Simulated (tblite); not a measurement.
## Geometry relaxation, with input and output: C3H8O2Si2 (part 1 of 3)

System: C3H8O2Si2, SMILES O=C(O)[SiH]1C[SiH2]C1.
Method: GFN2-xTB geometry optimisation, gas phase (tblite 0.8.0).

It belongs to a series of runs on one base structure; here: H on Si replaced by COOH.

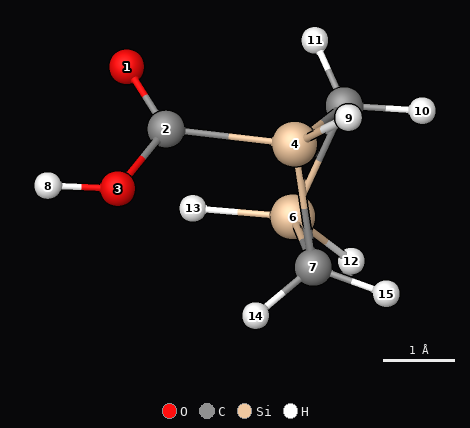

The structure as given in the input (ball-and-stick view, seen at a tilt; atoms are numbered from 1 in the order of the input). Bond lengths as drawn: C–H 1.10 to 1.12 Å, C–O 1.25 to 1.40 Å, C–Si 1.85 to 1.88 Å, H–O 1.01 Å and H–Si 1.44 to 1.47 Å.

**Input**
```
{"job": {"kind": "relax", "xc": "GFN2-xTB", "basis": "xTB"}, "charge": 0, "multiplicity": 1}
O      1.823600     0.771300     1.561300
C      1.758500     0.326100     0.399300
O      2.741100    -0.485900    -0.172500
Si     0.284800     0.753000    -0.625800
C     -1.255300     1.128100     0.352800
Si    -1.382600    -0.718500     0.625700
C     -0.542100    -0.874800    -1.046800
H      3.583000    -0.766500     0.303900
H      0.541500     1.631000    -1.732300
H     -2.091200     1.458100    -0.301400
H     -1.111300     1.723100     1.262500
H     -2.758800    -1.224000     0.625000
H     -0.544700    -1.194700     1.723100
H      0.205800    -1.709300    -1.102700
H     -1.257000    -0.809100    -1.893900
```

The first line tells a small driver script what to run in tblite; the rest is the geometry in Å.

Launched with:
```bash
OMP_NUM_THREADS=1 python <driver script> task.json out
```

**What the program printed**
```
step      E/eV     max force
  0    -598.95494    4.041
  1    -599.21214    3.806
  2    -599.36733    0.960
  3    -599.46108    1.018
  4    -599.65182    0.799
  5    -599.67762    0.383
  6    -599.69586    0.298
  7    -599.70629    0.358
  8    -599.71704    0.302
  9    -599.72513    0.306
 10    -599.73243    0.198
 11    -599.73695    0.183
 12    -599.74024    0.142
 13    -599.74363    0.148
 14    -599.74776    0.192
 15    -599.75228    0.197
 16    -599.75621    0.166
 17    -599.75903    0.124
 18    -599.76127    0.100
 19    -599.76337    0.141
 20    -599.76565    0.150
 21    -599.76863    0.161
 22    -599.77269    0.169
 23    -599.77769    0.183
 24    -599.78306    0.171
 25    -599.78823    0.197
 26    -599.79334    0.251
 27    -599.79914    0.257
 28    -599.80459    0.226
 29    -599.80846    0.175
 30    -599.81126    0.165
 31    -599.81381    0.190
 32    -599.81695    0.172
 33    -599.82042    0.198
 34    -599.82352    0.179
 35    -599.82662    0.263
 36    -599.83026    0.302
 37    -599.83528    0.276
 38    -599.83949    0.204
 39    -599.84265    0.128
 40    -599.84405    0.096
 41    -599.84489    0.071
 42    -599.84566    0.077
 43    -599.84695    0.122
 44    -599.84824    0.120
 45    -599.84952    0.089
 46    -599.85030    0.068
 47    -599.85081    0.059
 48    -599.85136    0.070
 49    -599.85226    0.087
 50    -599.85347    0.096
 51    -599.85486    0.112
 52    -599.85631    0.108
 53    -599.85785    0.092
 54    -599.85890    0.069
 55    -599.85956    0.077
 56    -599.86027    0.064
 57    -599.86088    0.076
 58    -599.86143    0.054
 59    -599.86194    0.058
 60    -599.86255    0.059
 61    -599.86331    0.076
 62    -599.86403    0.069
 63    -599.86454    0.053
 64    -599.86494    0.052
 65    -599.86541    0.061
 66    -599.86598    0.075
 67    -599.86649    0.053
 68    -599.86680    0.042
 69    -599.86699    0.041
 70    -599.86715    0.039
 71    -599.86730    0.028
 72    -599.86742    0.030
 73    -599.86754    0.028
 74    -599.86768    0.036
 75    -599.86787    0.042
 76    -599.86810    0.037
 77    -599.86835    0.033
 78    -599.86861    0.040
 79    -599.86893    0.050
 80    -599.86936    0.053
 81    -599.86990    0.052
 82    -599.87047    0.051
 83    -599.87094    0.077
 84    -599.87142    0.050
 85    -599.87180    0.042
 86    -599.87202    0.044
 87    -599.87222    0.039
 88    -599.87257    0.051
 89    -599.87295    0.053
 90    -599.87334    0.045
 91    -599.87360    0.030
 92    -599.87372    0.026
 93    -599.87379    0.020
 94    -599.87387    0.049
 95    -599.87399    0.026
 96    -599.87420    0.025
 97    -599.87440    0.020
 98    -599.87447    0.032
 99    -599.87452    0.021
100    -599.87459    0.035
101    -599.87473    0.035
102    -599.87500    0.038
103    -599.87546    0.060
104    -599.87614    0.109
105    -599.87683    0.110
106    -599.87739    0.110
107    -599.87773    0.141
108    -599.87793    0.120
109    -599.87843    0.066
110    -599.87897    0.144
111    -599.87967    0.123
112    -599.88102    0.150
113    -599.88201    0.126
114    -599.87960    0.589
115    -599.88284    0.051
116    -599.88327    0.040
117    -599.88194    0.496
118    -599.88400    0.032
119    -599.88433    0.043
120    -599.88438    0.320
121    -599.88505    0.067
122    -599.88532    0.069
123    -599.88566    0.355
124    -599.88663    0.039
125    -599.88716    0.040
126    -599.88437    0.653
127    -599.88814    0.068
128    -599.88859    0.057
129    -599.88680    0.490
130    -599.88919    0.038
131    -599.88944    0.026
132    -599.88970    0.121
133    -599.88986    0.071
134    -599.89002    0.025
135    -599.89026    0.044
136    -599.89040    0.048
137    -599.89054    0.024
138    -599.89068    0.065
139    -599.89079    0.091
140    -599.89091    0.094
141    -599.89104    0.081
142    -599.89123    0.056
143    -599.89149    0.058
144    -599.89173    0.045
145    -599.89186    0.034
146    -599.89192    0.055
147    -599.89201    0.026
148    -599.89214    0.033
149    -599.89225    0.025
150    -599.89234    0.028
151    -599.89246    0.049
152    -599.89259    0.052
153    -599.89268    0.038
154    -599.89274    0.029
155    -599.89278    0.013
156    -599.89282    0.023
157    -599.89285    0.014
158    -599.89290    0.020
159    -599.89296    0.028
160    -599.89305    0.036
161    -599.89316    0.035
162    -599.89329    0.036
163    -599.89342    0.036
164    -599.89340    0.120
165    -599.89359    0.025
166    -599.89364    0.027
167    -599.89375    0.067
168    -599.89380    0.016
169    -599.89384    0.015
170    -599.89390    0.013
171    -599.89393    0.019
172    -599.89396    0.024
173    -599.89398    0.023
174    -599.89400    0.009
```

**Trajectory as extended XYZ (Å, eV, eV/Å), 32 of the 175 frames kept, from step=0 to step=174**
```
15
Properties=species:S:1:pos:R:3:forces:R:3 step=0 energy=-598.95494
O     1.8236    0.7713    1.5613    0.3740  -1.3520  -2.6180
C     1.7585    0.3261    0.3993    2.7050   0.0090   3.0020
O     2.7411   -0.4859   -0.1725   -0.6370   0.6810   0.6660
Si    0.2848    0.7530   -0.6258   -0.3100   0.6290  -1.8300
C    -1.2553    1.1281    0.3528   -0.5290   1.0750   0.9080
Si   -1.3826   -0.7185    0.6257   -1.2070  -1.0950   0.6770
C    -0.5421   -0.8748   -1.0468    0.8060  -1.4560  -0.7250
H     3.5830   -0.7665    0.3039   -1.4540   0.8060  -0.0220
H     0.5415    1.6310   -1.7323    0.4020   0.4310  -0.4090
H    -2.0912    1.4581   -0.3014    0.6980   0.1920   0.7420
H    -1.1113    1.7231    1.2625   -0.5190   0.1660  -0.5070
H    -2.7588   -1.2240    0.6250    0.0380  -0.0830   0.1700
H    -0.5447   -1.1947    1.7231   -0.1200  -0.0690   0.0260
H     0.2058   -1.7093   -1.1027   -1.0840   0.4850  -0.5810
H    -1.2570   -0.8091   -1.8939    0.8380  -0.4180   0.5020
15
Properties=species:S:1:pos:R:3:forces:R:3 step=6 energy=-599.69586
O     1.9519    0.6961    1.5620    0.0690   0.0760   0.0960
C     1.8094    0.3613    0.4155    0.0290  -0.0550  -0.2910
O     2.6934   -0.4493   -0.1986   -0.0210   0.1750  -0.0400
Si    0.2976    0.7805   -0.7187   -0.0760   0.0680   0.1240
C    -1.2310    1.1261    0.3982    0.0490   0.0560  -0.0890
Si   -1.4477   -0.7667    0.6441    0.0110   0.1010  -0.1060
C    -0.5066   -0.9286   -1.0280    0.0700   0.0380  -0.1310
H     3.4552   -0.6764    0.3697   -0.2200   0.0710   0.0240
H     0.6155    1.7113   -1.8175    0.0880  -0.1610   0.1770
H    -2.0404    1.5151   -0.2153   -0.0320   0.0240  -0.0550
H    -1.1686    1.7877    1.2546    0.1930  -0.1000   0.0700
H    -2.8217   -1.2720    0.6601    0.0500  -0.0470   0.0810
H    -0.5800   -1.2185    1.7330   -0.1930  -0.1180   0.0420
H     0.1492   -1.7716   -1.2022    0.0640  -0.1160   0.1060
H    -1.1807   -0.8870   -1.8788   -0.0800  -0.0110  -0.0090
15
Properties=species:S:1:pos:R:3:forces:R:3 step=11 energy=-599.73695
O     1.9764    0.6995    1.5488   -0.0510   0.0350  -0.1110
C     1.8097    0.3819    0.3955   -0.0560   0.1060   0.1380
O     2.6875   -0.4103   -0.2321    0.0140   0.0200  -0.0150
Si    0.2912    0.7814   -0.7076    0.0210   0.0080  -0.1040
C    -1.2290    1.1369    0.3921   -0.0050  -0.0320   0.0320
Si   -1.4496   -0.7583    0.6207   -0.0550  -0.0660   0.0890
C    -0.4926   -0.9317   -1.0434   -0.0680  -0.0890   0.0870
H     3.3981   -0.6524    0.3865    0.1110  -0.0460  -0.0500
H     0.6539    1.6892   -1.7929    0.0790   0.0200  -0.0410
H    -2.0403    1.5357   -0.2147    0.0310   0.0880   0.0850
H    -1.1243    1.7679    1.2691    0.0250  -0.0670  -0.0470
H    -2.8125   -1.2865    0.6837   -0.0120   0.0030  -0.0250
H    -0.6426   -1.2512    1.7402   -0.0900  -0.0380  -0.0090
H     0.1531   -1.7937   -1.1857   -0.0030   0.0710   0.0260
H    -1.1836   -0.9005   -1.8820    0.0580  -0.0130  -0.0530
15
Properties=species:S:1:pos:R:3:forces:R:3 step=17 energy=-599.75903
O     1.9648    0.7412    1.5370   -0.0270   0.0310   0.0100
C     1.8019    0.4147    0.3882    0.0300  -0.0260   0.0090
O     2.6879   -0.3703   -0.2441   -0.0030  -0.0570  -0.0230
Si    0.2850    0.7771   -0.7313    0.0550  -0.0650   0.0170
C    -1.2216    1.1271    0.3884   -0.0220   0.0170   0.0680
Si   -1.4781   -0.7657    0.6254   -0.0030  -0.0280  -0.0920
C    -0.5053   -0.9468   -1.0324    0.0830   0.0590  -0.0330
H     3.4025   -0.6476    0.3573    0.0230   0.0880  -0.0220
H     0.7158    1.6799   -1.7994   -0.0390  -0.0170  -0.0470
H    -2.0310    1.5870   -0.1728   -0.0370  -0.0120   0.0150
H    -1.0717    1.7272    1.2756    0.0600   0.0400   0.1010
H    -2.8374   -1.2997    0.6835   -0.0760   0.0380  -0.0640
H    -0.7187   -1.3002    1.7591   -0.0180   0.0200  -0.0190
H     0.1630   -1.7931   -1.1556   -0.0270  -0.0170   0.0230
H    -1.1616   -0.9228   -1.9007    0.0030  -0.0720   0.0570
15
Properties=species:S:1:pos:R:3:forces:R:3 step=22 energy=-599.77269
O     1.9552    0.7747    1.5272    0.1200  -0.0200   0.0400
C     1.8009    0.4231    0.3859   -0.0120  -0.0460  -0.0980
O     2.6850   -0.3659   -0.2471    0.0200   0.0500   0.0590
Si    0.2893    0.7733   -0.7363   -0.1600   0.0450   0.0300
C    -1.2126    1.1273    0.4105    0.0710  -0.0210  -0.0500
Si   -1.5031   -0.7748    0.6035   -0.0180   0.1200   0.0600
C    -0.4924   -0.9501   -1.0308   -0.1060  -0.0870   0.0340
H     3.4310   -0.6079    0.3299   -0.0020   0.0500   0.0310
H     0.7284    1.6601   -1.8216   -0.0800  -0.0620   0.0310
H    -2.0298    1.6104   -0.1262    0.0860  -0.0130   0.0890
H    -1.0209    1.7085    1.3099   -0.0390  -0.0910  -0.0710
H    -2.8808   -1.2840    0.6440    0.0670   0.0800  -0.0940
H    -0.7744   -1.3182    1.7540   -0.0260  -0.0080  -0.0280
H     0.1673   -1.8041   -1.1277    0.0800  -0.0270   0.0260
H    -1.1475   -0.9645   -1.8971    0.0000   0.0310  -0.0610
15
Properties=species:S:1:pos:R:3:forces:R:3 step=28 energy=-599.80459
O     1.9927    0.8605    1.4819   -0.0350  -0.0390  -0.1340
C     1.7992    0.4475    0.3639    0.0350   0.0970   0.0910
O     2.7003   -0.3195   -0.2643    0.0730   0.0240  -0.0820
Si    0.2572    0.7331   -0.7444    0.1790  -0.0140   0.0350
C    -1.1716    1.1173    0.4620   -0.0640  -0.0140   0.0310
Si   -1.5792   -0.7571    0.5687   -0.0140  -0.2260   0.0040
C    -0.5017   -1.0026   -1.0136    0.0140   0.0080   0.0530
H     3.4943   -0.4492    0.2827    0.0120  -0.0360   0.0540
H     0.7099    1.5608   -1.8640   -0.1020   0.0370  -0.0160
H    -1.9888    1.6984    0.0505   -0.0030   0.0850  -0.0960
H    -0.8760    1.5959    1.3892    0.0120   0.0080   0.0360
H    -2.9780   -1.1785    0.4638   -0.0150   0.0710  -0.0280
H    -0.9719   -1.3918    1.7384   -0.0130  -0.0170   0.0360
H     0.2053   -1.8300   -1.0155   -0.1270   0.0310  -0.0090
H    -1.0962   -1.0770   -1.9211    0.0500  -0.0140   0.0250
15
Properties=species:S:1:pos:R:3:forces:R:3 step=34 energy=-599.82352
O     2.0173    0.8894    1.4548   -0.0140   0.0050   0.0050
C     1.8305    0.4697    0.3393    0.0450   0.0480   0.0150
O     2.7513   -0.2782   -0.2842    0.0510   0.0210  -0.0020
Si    0.2573    0.7191   -0.7260    0.0380  -0.1300  -0.0890
C    -1.1652    1.0971    0.4889    0.0120   0.0510   0.0380
Si   -1.6161   -0.7834    0.5574   -0.0530   0.1660   0.0390
C    -0.5049   -1.0225   -0.9909    0.0780  -0.0220  -0.0460
H     3.5321   -0.3966    0.2866    0.0020  -0.0260  -0.0350
H     0.6286    1.5305   -1.8863   -0.0400   0.0450   0.0080
H    -1.9462    1.7460    0.0911    0.0780  -0.1430   0.0490
H    -0.8296    1.5375    1.4263   -0.0930  -0.0340  -0.0400
H    -3.0331   -1.0934    0.3597    0.0010  -0.0260   0.0470
H    -1.0574   -1.4343    1.7492   -0.1090   0.0040  -0.0740
H     0.1901   -1.8561   -0.9653    0.0160  -0.0160   0.0190
H    -1.0592   -1.1168   -1.9225   -0.0090   0.0580   0.0660
15
Properties=species:S:1:pos:R:3:forces:R:3 step=39 energy=-599.84265
O     2.0415    0.9490    1.4172    0.0350   0.0210   0.0250
C     1.8776    0.5222    0.3015    0.0160  -0.0820  -0.0140
O     2.8238   -0.1998   -0.3166   -0.0020  -0.0030   0.0150
Si    0.2678    0.6759   -0.7283    0.0370   0.1000   0.0560
C    -1.1262    1.0723    0.5291    0.0900  -0.0180  -0.0890
Si   -1.6892   -0.7645    0.5311    0.0310  -0.0810  -0.0570
C    -0.4925   -1.0644   -0.9554   -0.0760   0.0160   0.0480
H     3.5951   -0.3268    0.2657    0.0000   0.0480  -0.0460
H     0.5367    1.4987   -1.9128   -0.0150  -0.0080   0.0550
H    -1.8745    1.7737    0.1744   -0.0250  -0.0020  -0.0060
H    -0.7659    1.4428    1.4850   -0.0220   0.0180  -0.0270
H    -3.1074   -0.9978    0.2456    0.0200   0.0020   0.0110
H    -1.2640   -1.4993    1.7231   -0.0560  -0.0090   0.0230
H     0.1864   -1.9094   -0.8783   -0.0320   0.0250   0.0150
H    -1.0138   -1.1646   -1.9032   -0.0020  -0.0270  -0.0090
15
Properties=species:S:1:pos:R:3:forces:R:3 step=45 energy=-599.84952
O     2.0778    0.9944    1.3909    0.0030  -0.0350  -0.0540
C     1.9030    0.5344    0.2886    0.0080   0.0450   0.0250
O     2.8603   -0.1645   -0.3352   -0.0190  -0.0160  -0.0250
Si    0.2715    0.6577   -0.7168    0.0770  -0.0400   0.0210
C    -1.1002    1.0519    0.5502   -0.0600   0.0000   0.0400
Si   -1.7327   -0.7655    0.5057   -0.0010  -0.0260   0.0720
C    -0.4968   -1.0834   -0.9355   -0.0100  -0.0270   0.0170
H     3.6510   -0.2405    0.2283    0.0200   0.0200  -0.0220
H     0.4885    1.4664   -1.9163    0.0380   0.0400   0.0060
H    -1.8321    1.7913    0.2419   -0.0250   0.0000  -0.0530
H    -0.7154    1.3807    1.5111   -0.0100  -0.0010   0.0350
H    -3.1456   -0.9266    0.1579   -0.0130   0.0080  -0.0170
H    -1.4288   -1.5443    1.7112   -0.0190   0.0360  -0.0380
H     0.1764   -1.9255   -0.8055    0.0050  -0.0070  -0.0030
H    -0.9813   -1.2185   -1.8984    0.0050   0.0040  -0.0040
```

Run time: the GFN2-xTB geometry optimisation behind this (15 atoms in its input) took 2.1 s of wall time on one thread of Arm Neoverse N1, with a peak memory of 0.18 GiB. The host was shared, so the time is rough.
